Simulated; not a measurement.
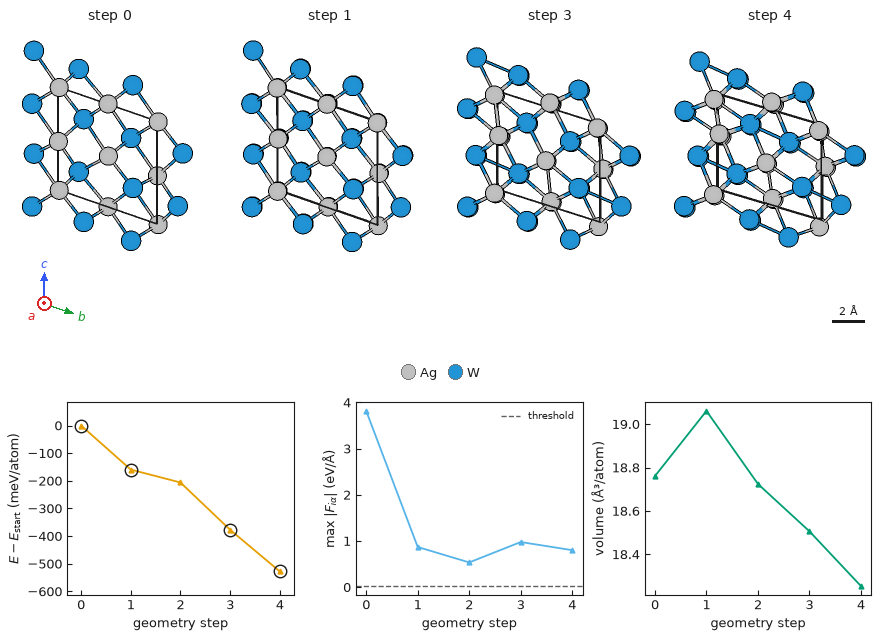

Frames of a relaxation of a crystal of AgW (a generated structure, set up in P1) (coarse preliminary run), marked on the history of the run. A ball-and-stick model of the cell of the calculation, seen along the a axis.

These are results of an electronic-structure code, DFT PBE, scalar-relativistic, plane waves, PAW, not measurements.

Input file:
```yaml
crystal:
  lattice:
    - [2.67909511, 2.6228665368, -0.0304326784]
    - [2.7048444794, -2.7094812629, 5.3415219764]
    - [2.6902051959, -2.5731112661, -5.2660173363]
  atoms:
    - { symbol: Ag, position: [0.4482659082, 0.5062399482, 0.0022587619] }
    - { symbol: Ag, position: [0.0179769391, 1.0128707316, 0.9975738266] }
    - { symbol: Ag, position: [0.025145284, 0.509413673, 0.495349179] }
    - { symbol: Ag, position: [0.4890106651, 1.0042935417, 0.4699352899] }
    - { symbol: W, position: [0.0095670638, 0.2608945852, 0.7732601616] }
    - { symbol: W, position: [0.4730778738, 0.7386284795, 0.7486491644] }
    - { symbol: W, position: [0.5197509786, 0.2105299492, 0.2440038824] }
    - { symbol: W, position: [0.0172052874, 0.7571290917, 0.2689697342] }
basis:
  ecutwfc: 420
kpoints:
  mp_grid: { grid: [6, 4, 4] }
hamiltonian:
  xc: pbe
scf:
  occupations: { method: gaussian, width: 0.2 }
  lower_state_search: "off"
output:
  forces: true
  stress: true
  eigenvalues: true
relax:
  adjacent_minimum: "off"
  f_tol: 0.025
  max_steps: 60
  cell: { stress_tol: 0.25 }
```

Launched with:
```bash
dft run input.yaml --threads 1 --pin off --max-ram 2048MiB --backend cpu --events-out ev --progress --plain --runs-dir out
```

### What happens along the run?

The run was cut off at its time limit before the relaxation converged, so the last structure is only a point on the way. The largest move relative to the cell is that of Ag4, 0.66 Å roughly along [−2 1 3]. Largest moves by element: Ag 0.66 Å, W 0.56 Å. The drawn cell changes as follows: a 3.749 → 3.727 Å (−0.6 %), b 6.572 → 6.845 Å (+4.2 %), c 6.449 → 5.982 Å (−7.2 %), α 109.1° → 106.3°, β 88.5° → 86.2°, γ 90.1° → 93.2°; the volume changes by −2.7 %. Some distances before and after: Ag2–Ag4 3.777 → 2.462 Å, Ag1–Ag3 3.511 → 2.463 Å, W5–W6 3.779 → 3.006 Å, W6–W8 3.697 → 3.122 Å. New near contacts form: Ag1–Ag3 (3.51 → 2.46 Å), Ag2–Ag4 (3.78 → 2.46 Å), W5–W6 (3.78 → 3.01 Å). Bond angles that change, for instance: W5–Ag4–W6 84.8° → 128.4°, Ag1–W6–Ag4 178.8° → 137.8°, W6–Ag4–W7 178.1° → 137.8°. The space group stays P1 (No. 1). Over 4 geometry steps the energy falls by 528 meV per atom. The largest force component goes from 3.8 to 0.8 eV/Å. Pressure: 7.92 GPa at the start and −0.21 GPa at the end. The run took 5.5 min on 1 thread of AMD EPYC 7R13 Processor (Zen 3), on a shared host, peak memory 0.74 GiB. From step 0 to 1: Ag4 moves most (0.20 Å), volume +1.6 %, energy −159 meV per atom. From step 1 to 3: Ag and W atoms move most (0.33 Å), volume −2.9 %, energy −218 meV per atom. From step 3 to 4: Ag and W atoms move most (0.19 Å), volume −1.4 %, energy −151 meV per atom.

```json
{"step": "0", "E − E(0), meV/atom": "0.00", "largest force component, eV/Å": "3.8174", "pressure, GPa": "7.92", "volume, Å³/atom": "18.761"}
{"step": "1", "E − E(0), meV/atom": "-159.34", "largest force component, eV/Å": "0.8713", "pressure, GPa": "0.20", "volume, Å³/atom": "19.061"}
{"step": "2", "E − E(0), meV/atom": "-206.00", "largest force component, eV/Å": "0.5369", "pressure, GPa": "1.56", "volume, Å³/atom": "18.724"}
{"step": "3", "E − E(0), meV/atom": "-377.14", "largest force component, eV/Å": "0.9788", "pressure, GPa": "-0.46", "volume, Å³/atom": "18.506"}
{"step": "4", "E − E(0), meV/atom": "-527.75", "largest force component, eV/Å": "0.8026", "pressure, GPa": "-0.21", "volume, Å³/atom": "18.254"}
```
